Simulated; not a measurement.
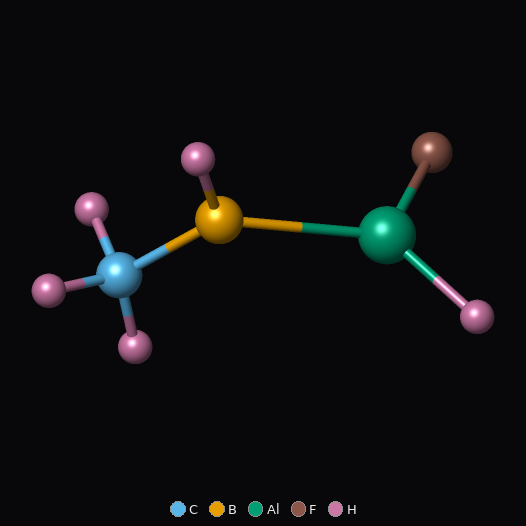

Sticks follow a distance rule. Harmonic vibrations computed with RKS PBE0-D4/def2-TZVP at a stationary point of the same level.

Minimum or transition state?

A minimum: no imaginary frequency, and the lowest mode lies at 54 cm⁻¹.

List the wavenumbers.

21 modes: 54, 115, 177, 186, 440, 513, 530, 649, 779, 826, 829, 1033, 1119, 1296, 1409, 1471, 1908, 2547, 2971, 3082, 3135 cm⁻¹.

Timing: the PBE0-D4/def2-TZVP vibrational analysis behind this (9 atoms in its input) needed 88 s on 2 threads of Arm Neoverse V2. The host was shared, so the time is rough. The program was a development build.
